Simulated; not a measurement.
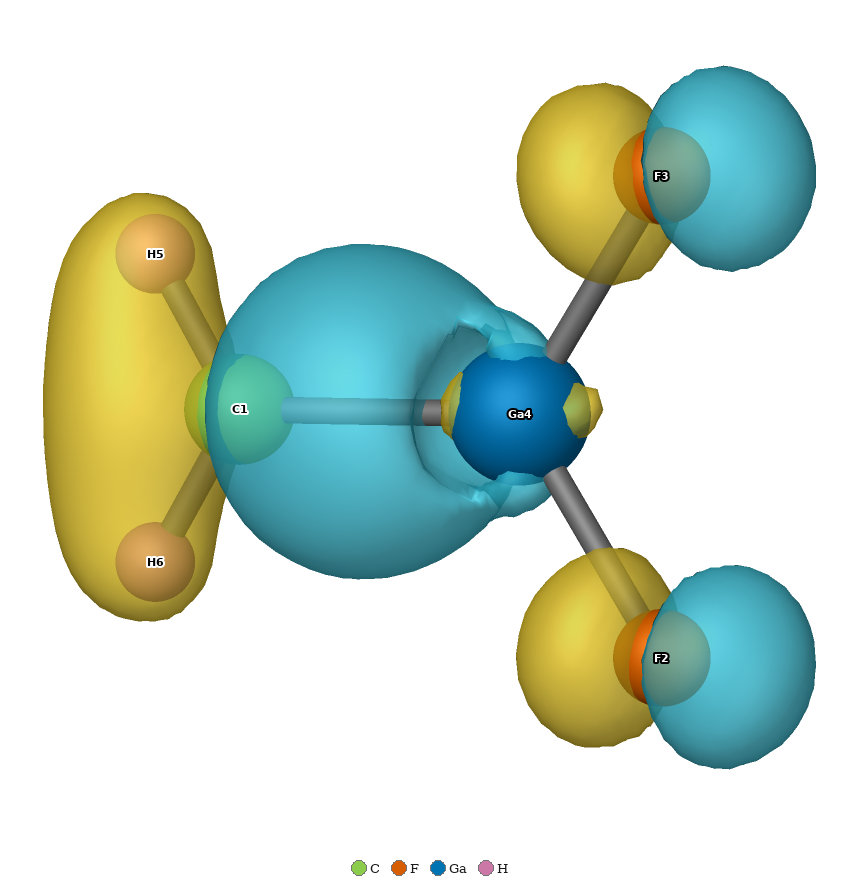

Figure. CH2F2Ga (SMILES [CH2][Ga]([F])[F]) (doublet). The HOMO (β) at ±0.15 Å⁻³ᐟ² (yellow and cyan are the two phases), seen at an oblique angle.

Geometry: B3LYP-D3(BJ)/def2-SVP.

Level of theory: isolated molecule in a Gaussian basis; Kohn-Sham density functional theory, functional PBE0.

```xyz
6

C     1.1450   -1.0866   -1.0606
F     1.5139   -2.2137    1.9483
F    -1.0409   -2.7393    0.6571
Ga    0.5425   -2.0076    0.5064
H     0.5097   -0.9770   -1.9449
H     2.1429   -0.6411   -1.1194
```

Question: Describe this orbital and give its energy.

Answer: It lies mainly on C1 (about 35 %), Ga4 (about 20 %), F2 (about 20 %) and F3 (about 20 %); it is symmetric in the molecular plane (an in-plane orbital: σ, lone-pair or in-plane π type). Its energy is −10.07 eV.

Timing: the run behind this (6 atoms in its input) took 31 s (wall time) on one thread of AMD EPYC (Zen 3). The host was shared, and the program was a development build.
